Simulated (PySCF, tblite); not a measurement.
# C₅H₁₃BGe: geometry, infrared bands and NMR shifts

What infrared bands and NMR shifts should C₅H₁₃BGe (`B[C@@H]1C[CH2][Ge]1([CH3])[CH3]`) show?

Programs: tblite 0.8.0 and PySCF 2.14.0, with density-fitted response routines of our own. Each step states its level of theory. These are calculated values for one molecule in the gas phase, unless marked as measured. Atoms count from 0, in the outputs and in this text.

## 1. The starting structure

20 atoms, charge 0, multiplicity 1; geometry from: force field or distance geometry start.

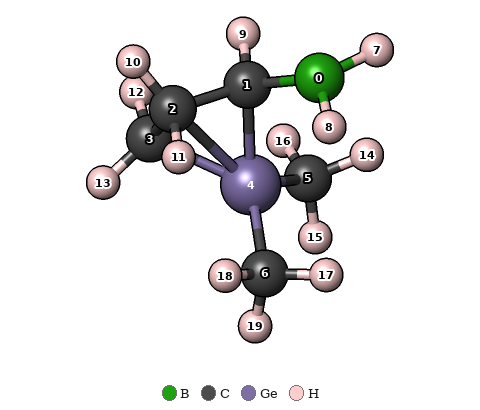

As it starts; boron green, carbon dark grey, germanium purple, hydrogen pink, atoms numbered; sticks join atoms by distance.

## 2. Optimising the geometry with GFN2-xTB

Job settings and geometry (Å):

```
{"job": {"kind": "relax", "xc": "GFN2-xTB", "basis": "xTB"}, "charge": 0, "multiplicity": 1}
B     -0.786200    -0.488000     2.094100
C     -1.137700     0.112300     0.669600
C     -1.613700    -0.844900    -0.364300
C     -1.102100     0.159400    -1.412900
Ge     0.494600     0.269000    -0.352100
C      1.288600     1.977600    -0.067000
C      1.634600    -1.266400    -0.434000
H     -0.549300     0.309000     2.959400
H     -0.178100    -1.508900     2.152400
H     -1.750900     1.038600     0.756000
H     -2.720600    -0.976500    -0.447100
H     -1.040800    -1.794900    -0.388700
H     -1.728500     1.055200    -1.503900
H     -0.923300    -0.336400    -2.392000
H      1.441100     2.099900     1.040600
H      2.277300     2.006300    -0.560500
H      0.695900     2.839800    -0.406400
H      2.152600    -1.362700     0.546800
H      1.113000    -2.204000    -0.701100
H      2.428400    -1.073700    -1.192000
```

Run with:

```
OMP_NUM_THREADS=1 python probes_run.py task.json out
```

One launch serves the whole session: the jobs run in the order shown.

The log of the run:

```text
step      E/eV     max force
  0    -554.52601    6.021
  1    -555.24970    1.936
  2    -555.51299    1.297
  3    -555.65998    0.739
  4    -555.74110    0.573
  5    -555.79412    0.551
  6    -555.83611    0.436
  7    -555.87139    0.468
  8    -555.89803    0.462
  9    -555.92160    0.345
 10    -555.94113    0.328
 11    -555.95601    0.289
 12    -555.96728    0.295
 13    -555.97686    0.264
 14    -555.98733    0.282
 15    -555.99803    0.240
 16    -556.00642    0.192
 17    -556.01318    0.189
 18    -556.02013    0.188
 19    -556.02763    0.187
 20    -556.03523    0.217
 21    -556.04228    0.198
 22    -556.04926    0.215
 23    -556.05690    0.197
 24    -556.06423    0.196
 25    -556.06973    0.163
 26    -556.07367    0.163
 27    -556.07680    0.163
 28    -556.08014    0.151
 29    -556.08449    0.216
 30    -556.08958    0.216
 31    -556.09446    0.168
 32    -556.09838    0.148
 33    -556.10121    0.151
 34    -556.10354    0.131
 35    -556.10597    0.121
 36    -556.10836    0.110
 37    -556.11051    0.105
 38    -556.11255    0.114
 39    -556.11473    0.122
 40    -556.11683    0.109
 41    -556.11840    0.084
 42    -556.11952    0.078
 43    -556.12065    0.084
 44    -556.12221    0.128
 45    -556.12451    0.124
 46    -556.12618    0.072
 47    -556.12727    0.070
 48    -556.12829    0.070
 49    -556.12967    0.092
 50    -556.13149    0.100
 51    -556.13344    0.087
 52    -556.13504    0.110
 53    -556.13643    0.120
 54    -556.13809    0.130
 55    -556.14022    0.143
 56    -556.14220    0.091
 57    -556.14340    0.064
 58    -556.14403    0.054
 59    -556.14454    0.068
 60    -556.14506    0.056
 61    -556.14544    0.032
 62    -556.14563    0.022
 63    -556.14573    0.022
 64    -556.14580    0.016
 65    -556.14587    0.019
 66    -556.14592    0.023
 67    -556.14597    0.025
 68    -556.14605    0.019
 69    -556.14613    0.022
 70    -556.14623    0.026
 71    -556.14638    0.042
 72    -556.14659    0.052
 73    -556.14685    0.043
 74    -556.14710    0.037
 75    -556.14732    0.034
 76    -556.14754    0.040
 77    -556.14777    0.044
 78    -556.14798    0.029
 79    -556.14813    0.023
 80    -556.14822    0.019
 81    -556.14829    0.024
 82    -556.14836    0.021
 83    -556.14841    0.015
 84    -556.14845    0.013
 85    -556.14847    0.013
 86    -556.14851    0.016
 87    -556.14855    0.017
 88    -556.14861    0.018
 89    -556.14866    0.015
 90    -556.14871    0.015
 91    -556.14876    0.016
 92    -556.14884    0.021
 93    -556.14900    0.035
 94    -556.14923    0.043
 95    -556.14948    0.040
 96    -556.14964    0.025
 97    -556.14974    0.018
 98    -556.14981    0.015
 99    -556.14988    0.017
100    -556.14991    0.013
101    -556.14993    0.009
```

The steps of the relaxation: (not every step is listed)

| step | energy from step 0 (eV) | largest force (eV/Å) |
| --- | --- | --- |
| 0 | 0.0000 | 6.0214 |
| 1 | -0.7237 | 1.9357 |
| 2 | -0.9870 | 1.2968 |
| 3 | -1.1340 | 0.7390 |
| 4 | -1.2151 | 0.5731 |
| 5 | -1.2681 | 0.5511 |
| 6 | -1.3101 | 0.4361 |
| 7 | -1.3454 | 0.4683 |
| 8 | -1.3720 | 0.4620 |
| 16 | -1.4804 | 0.1919 |
| 24 | -1.5382 | 0.1956 |
| 32 | -1.5724 | 0.1481 |
| 40 | -1.5908 | 0.1086 |
| 48 | -1.6023 | 0.0700 |
| 56 | -1.6162 | 0.0914 |
| 64 | -1.6198 | 0.0164 |
| 72 | -1.6206 | 0.0515 |
| 80 | -1.6222 | 0.0191 |
| 88 | -1.6226 | 0.0179 |
| 96 | -1.6236 | 0.0251 |
| 97 | -1.6237 | 0.0177 |
| 98 | -1.6238 | 0.0149 |
| 99 | -1.6239 | 0.0175 |
| 100 | -1.6239 | 0.0132 |
| 101 | -1.6239 | 0.0086 |

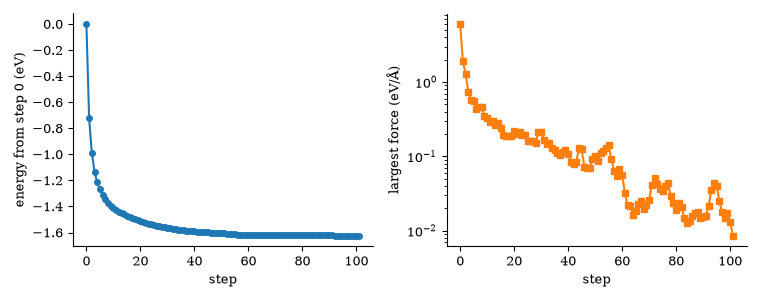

Energy and largest force along the relaxation.

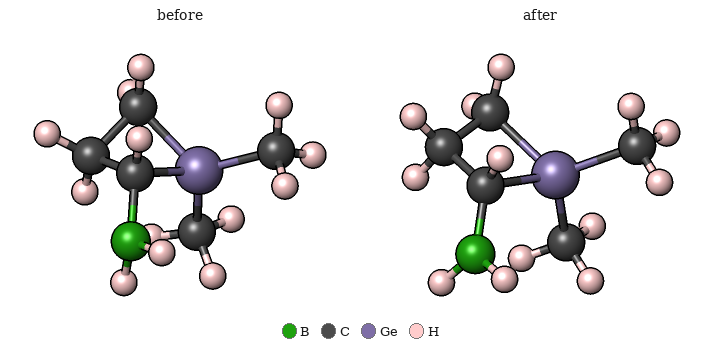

The geometry before (left) and after (right).

Distances of close pairs at the start and the end, largest changes first:

```csv
bond,before (Å),after (Å),change (Å)
C2–Ge4,2.385,2.541,+0.156
C1–Ge4,1.932,2.062,+0.130
Ge4–C5,1.906,2.007,+0.101
C3–Ge4,1.920,2.013,+0.093
Ge4–C6,1.914,1.997,+0.083
B0–C1,1.585,1.525,-0.060
C1–C2,1.487,1.537,+0.050
C5–H14,1.125,1.086,-0.039
```

The end geometry stands in the next job.

## 3. Vibrational analysis with GFN2-xTB

Job settings and geometry (Å):

```
{"job": {"kind": "ir", "xc": "GFN2-xTB", "basis": "xTB"}, "charge": 0, "multiplicity": 1}
B     -0.780613    -0.860760     2.077393
C     -1.168990    -0.010792     0.872005
C     -1.870414    -0.587478    -0.367705
C     -1.040362    -0.022630    -1.535462
Ge     0.504375     0.312239    -0.288232
C      1.327552     2.141172    -0.225482
C      1.909597    -1.106868    -0.254019
H     -0.380463    -0.337390     3.048105
H     -0.800317    -2.032055     2.020563
H     -1.546325     0.989230     1.093775
H     -2.925940    -0.315265    -0.419799
H     -1.805436    -1.675379    -0.356204
H     -1.465833     0.906220    -1.913768
H     -0.928240    -0.706135    -2.374448
H      1.829560     2.293162     0.725022
H      2.055564     2.247043    -1.023980
H      0.564817     2.904069    -0.343760
H      2.513666    -1.018894     0.643647
H      1.442658    -2.086246    -0.260628
H      2.559994    -1.022564    -1.120059
```

The log of the run:

```text
mode    cm-1     km/mol
  1      76.7      0.10
  2      97.6      0.10
  3     106.5      0.59
  4     110.5      1.02
  5     121.3      0.96
  6     145.0      0.80
  7     148.8      1.40
  8     166.5      1.85
  9     318.3      2.44
 10     343.7      9.03
 11     367.6     12.49
 12     519.3     53.72
 13     523.5     40.41
 14     562.4     53.17
 15     618.1     29.51
 16     685.9     14.85
 17     724.8     26.08
 18     747.8     34.78
 19     765.3    137.86
 20     792.0     12.13
 21     797.6     83.97
 22     822.4    158.97
 23     894.1     10.93
 24     936.5     81.37
 25     979.2     35.36
 26    1011.1      1.09
 27    1080.6      4.70
 28    1128.2      8.33
 29    1141.3      1.07
 30    1203.3     61.08
 31    1215.3     30.78
 32    1272.2     14.14
 33    1289.7      1.37
 34    1299.4      1.26
 35    1327.4     41.61
 36    1446.6      0.04
 37    1449.3      0.68
 38    1451.0      1.05
 39    1453.7      1.78
 40    1455.6      0.57
 41    1497.1      0.12
 42    2600.3    167.39
 43    2623.9    174.99
 44    2937.1     41.85
 45    2961.3     39.97
 46    2977.5     75.10
 47    2985.2     38.54
 48    2994.8     73.84
 49    3018.0     10.02
 50    3022.5      6.92
 51    3027.0      3.61
 52    3028.7     45.39
 53    3033.3     27.15
 54    3037.4     26.94
```

Which atoms move in the most intense modes:

```csv
cm⁻¹,km/mol,atoms
765,137.9,"H17 28 %, H19 27 %, C6 12 %"
798,84.0,"H18 22 %, H16 19 %"
822,159.0,"H8 36 %, H7 33 %, B0 26 %"
936,81.4,"C1 30 %, H9 18 %, C2 16 %, H13 13 %"
2600,167.4,"H7 51 %, H8 45 %"
2624,175.0,"H8 48 %, H7 41 %, B0 11 %"
2978,75.1,"H12 56 %, H10 24 %, H13 10 %"
2995,73.8,"H11 49 %, H13 40 %"
```

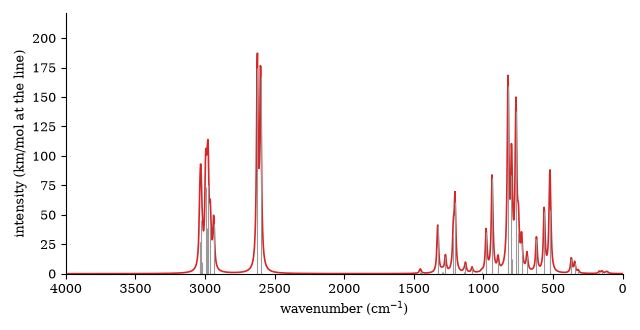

The infrared spectrum from these modes, unscaled. Lines are broadened to a width of 14 cm⁻¹ (Lorentzian).

## 4. NMR shieldings: PBE0/pcSseg-1

Same as in step 3 but for these lines:

```diff
@@ -1,2 +1,2 @@
-{"job": {"kind": "ir", "xc": "GFN2-xTB", "basis": "xTB"}, "charge": 0, "multiplicity": 1}
+{"job": {"kind": "nmr", "xc": "PBE0", "basis": "pcSseg-1"}, "charge": 0, "multiplicity": 1}
 B     -0.780613    -0.860760     2.077393
```

Method: GIAO PBE0/pcSseg-1 NMR shielding, non-relativistic, gas phase.

The log of the run:

```text
coarse grid: 70632 points
cycle   1  E = -2299.2715544359  dE = -2.933e-01  |g| = 1.005e+00  |ddm| = 3.953e+00
cycle   2  E = -2299.2143546676  dE =  5.720e-02  |g| = 1.118e+00  |ddm| = 1.330e+00
cycle   3  E = -2299.3915077796  dE = -1.772e-01  |g| = 1.011e-01  |ddm| = 8.592e-01
cycle   4  E = -2299.3929466260  dE = -1.439e-03  |g| = 4.852e-02  |ddm| = 1.278e-01
cycle   5  E = -2299.3935752420  dE = -6.286e-04  |g| = 7.193e-03  |ddm| = 4.704e-02
cycle   6  E = -2299.3935872695  dE = -1.203e-05  |g| = 2.605e-03  |ddm| = 1.021e-02
cycle   7  E = -2299.3935889225  dE = -1.653e-06  |g| = 5.705e-04  |ddm| = 2.782e-03
final grid: 150128 points
cycle   8  E = -2299.3935669136  dE = -1.117e-07  |g| = 6.630e-04  |ddm| = 3.611e-03
cycle   9  E = -2299.3935668549  dE =  5.867e-08  |g| = 8.069e-04  |ddm| = 1.278e-03
cycle  10  E = -2299.3935670260  dE = -1.711e-07  |g| = 7.753e-05  |ddm| = 7.240e-04
cycle  11  E = -2299.3935670275  dE = -1.491e-09  |g| = 1.480e-05  |ddm| = 8.427e-05
cycle  12  E = -2299.3935670276  dE = -5.184e-11  |g| = 4.091e-06  |ddm| = 1.722e-05
converged SCF energy = -2299.3935670276

GIAO shielding tensors (ppm)
atom      isotropic    diamagn.    paramagn.     s11        s22        s33       span
  0 B       31.278     192.418    -161.140    -41.071      7.015    127.889    168.959
  1 C      119.199     255.854    -136.656     49.646    135.870    172.079    122.433
  2 C      154.823     250.061     -95.238    141.204    151.500    171.763     30.559
  3 C      159.680     252.641     -92.962    132.144    166.092    180.802     48.658
  4 Ge    1260.550    2757.377   -1496.827   1190.728   1287.814   1303.107    112.379
  5 C      179.697     251.751     -72.054    171.216    174.037    193.839     22.623
  6 C      185.433     252.104     -66.671    178.936    183.980    193.382     14.446
  7 H       25.048      30.546      -5.498     18.502     26.613     30.030     11.528
  8 H       24.899      30.930      -6.031     17.526     26.590     30.580     13.053
  9 H       27.671      33.621      -5.949     23.937     27.308     31.769      7.831
 10 H       29.249      30.425      -1.176     25.077     26.257     36.412     11.335
 11 H       29.003      32.405      -3.402     26.342     26.434     34.232      7.890
 12 H       29.699      32.156      -2.457     26.216     27.926     34.954      8.738
 13 H       29.928      31.752      -1.824     25.879     26.748     37.157     11.278
 14 H       31.057      30.613       0.445     26.317     28.199     38.656     12.339
 15 H       31.254      29.841       1.413     26.327     28.418     39.017     12.691
 16 H       30.947      31.064      -0.117     25.915     28.793     38.134     12.219
 17 H       31.297      30.757       0.540     26.588     28.400     38.902     12.314
 18 H       30.897      31.707      -0.809     25.417     29.039     38.236     12.818
 19 H       31.353      30.121       1.232     26.414     28.185     39.459     13.045
```

It took 82 s on 1 thread of Arm Neoverse N1, shared host; peak memory 1 GiB.

Shifts follow as δ = σ(reference) − σ, with reference shieldings (ppm) from runs at the same level and on the same kind of geometry: 1H TMS 31.72, 13C TMS 186.9, 11B BF3·OEt2 100.1, 73Ge GeMe4 1331. The references are single molecules in the gas phase. Atoms listed in one row are averaged.

```
        atoms                                    environment  σ (ppm)  δ (ppm)
           C1                      sp3 CH bonded to B and Ge    119.2     67.7
           C2                              sp3 CH2 in a ring    154.8     32.1
           C3                           sp3 CH2 bonded to Ge    159.7     27.2
           C5                     methyl carbon bonded to Ge    179.7      7.2
           C6                     methyl carbon bonded to Ge    185.4      1.5
       H7, H8                hydrogen on a boron bonded to C    24.97     6.74
           H9       hydrogen on an sp3 CH bonded to B and Ge    27.67     4.05
          H11               hydrogen on an sp3 CH2 in a ring    29.00     2.71
          H10               hydrogen on an sp3 CH2 in a ring    29.25     2.47
          H12            hydrogen on an sp3 CH2 bonded to Ge    29.70     2.02
          H13            hydrogen on an sp3 CH2 bonded to Ge    29.93     1.79
H14, H15, H16       hydrogen on a methyl carbon bonded to Ge    31.09     0.63
H17, H18, H19       hydrogen on a methyl carbon bonded to Ge    31.18     0.53
           B0                         boron bonded to C, 2 H     31.3     68.8
          Ge4  germanium bonded to 4 C, in a 4-membered ring     1261       70
```

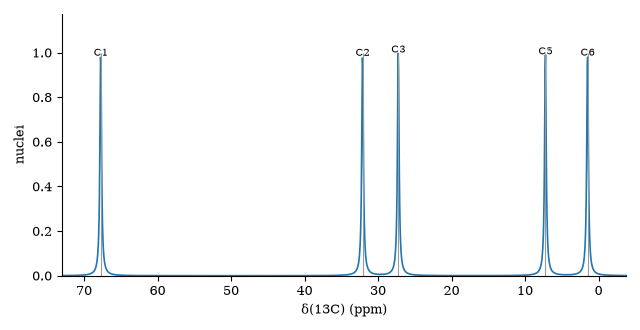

13C lines at the computed shifts, without couplings. Lines are broadened to a width of 0.26 ppm (Lorentzian).

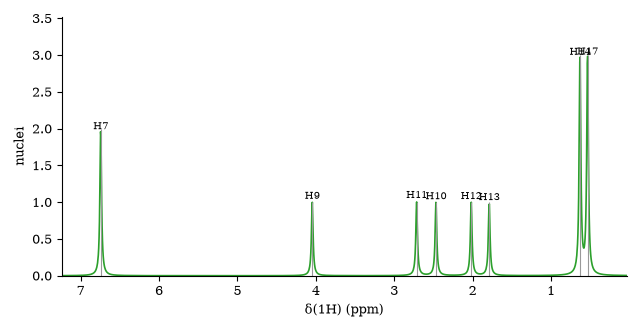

1H lines at the computed shifts, without couplings. Lines are broadened to a width of 0.02 ppm (Lorentzian).

The run also stored atomic charges by several schemes (e):

```csv
atoms,Mulliken,IAO,Hirshfeld,ESP fit
B0,0.21,-0.04,0.08,0.17
C1,-0.63,-0.44,-0.17,-0.35
C2,-0.11,-0.24,-0.08,0.24
C3,-0.43,-0.50,-0.16,-0.54
Ge4,0.59,0.92,0.45,0.84
C5,-0.53,-0.67,-0.20,-0.89
C6,-0.53,-0.67,-0.20,-0.72
```

IAO charges:

B0 -0.04; C1 -0.44; C2 -0.24; C3 -0.50; Ge4 0.92; C5 -0.67; C6 -0.67; H7 0.00; H8 0.00; H9 0.15; H10 0.14; H11 0.13; H12 0.14; H13 0.14; H14 0.16; H15 0.16; H16 0.16; H17 0.16; H18 0.16; H19 0.16

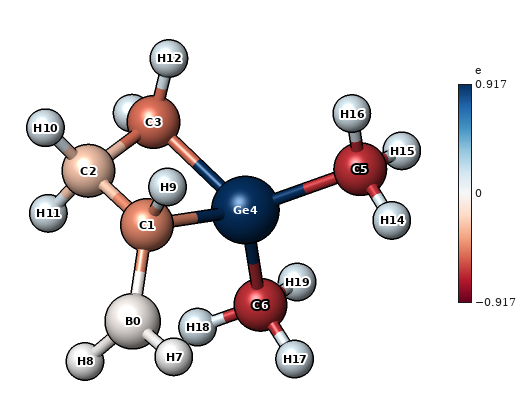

IAO charges, as colours on the atoms.

Mayer bond orders: B0–C1 1.07, C1–C2 0.97, C2–C3 0.99, C3–Ge4 0.97, Ge4–C5 1.01, Ge4–C6 1.01, Ge4–C1 0.86.

Ring of atoms C1, C2, C3, Ge4: NICS(0) -1.1, NICS(1) -0.6, NICS(1)zz 5.3 ppm (means of both faces).

The fields below are evaluated on a grid from the run's orbitals.

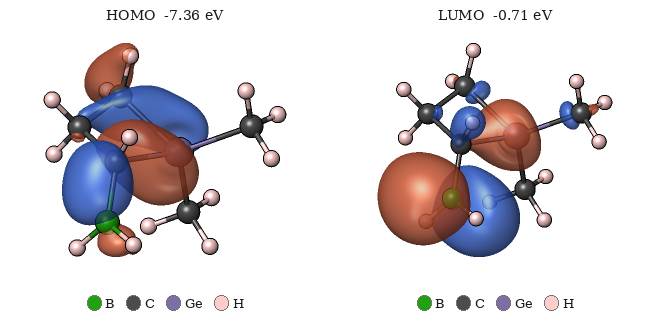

PBE0/pcSseg-1 orbitals near the gap, drawn at the value that encloses 70 % of each; the two colours are the two signs.

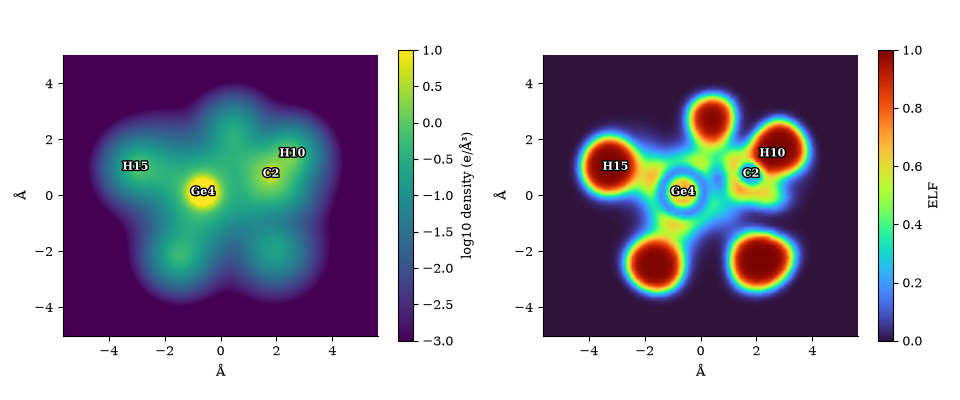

Density (left) and ELF (right) in a plane through or near 4 of the atoms.

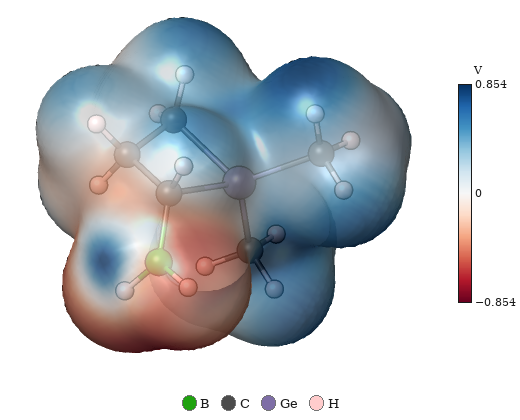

The potential that a unit positive charge feels on the 0.002 e/bohr³ surface, from -0.61 to 0.85 V.

## 5. Summary of results

| quantity | value |
| --- | --- |
| strongest single infrared mode (GFN2-xTB) | 2624 cm⁻¹, 175 km/mol |
| zero-point energy (GFN2-xTB) | 102.0 kcal/mol |
| 13C shifts against TMS (PBE0/pcSseg-1) | 67.7, 32.1, 27.2, 7.2, 1.5 ppm |
| 1H shifts against TMS (PBE0/pcSseg-1, means over atoms taken as alike) | 6.74, 4.05, 2.71, 2.47, 2.02, 1.79, 0.63, 0.53 ppm |
| 11B shifts against BF3·OEt2 (PBE0/pcSseg-1) | 68.8 ppm |
| 73Ge shifts against GeMe4 (PBE0/pcSseg-1) | 70 ppm |
| surface potential, least and greatest | -0.61 V and 0.85 V |

What this shows: The optimisation took 101 steps and gained 1.624 eV; among the close pairs (by a distance rule), C2–Ge4 changed most, from 2.385 to 2.541 Å. All 54 modes are real, so the xTB geometry is a minimum. The strongest single mode, at 2624 cm⁻¹, moves mainly H8 and H7. Unscaled tight-binding wavenumbers are off by several per cent, some by more. Its intensities can rank the bands wrongly. At PBE0/pcSseg-1: The widest tensor belongs to B0: span 169 ppm, with a paramagnetic part of -161 ppm. By nearest atom (PBE0/pcSseg-1), the HOMO sits on C1 31 %; C3 16 % and the LUMO on B0 43 %; H7, H8 about 14 % each. Spin-orbit coupling is left out, which matters for shieldings and couplings at and beside the heavy atoms.
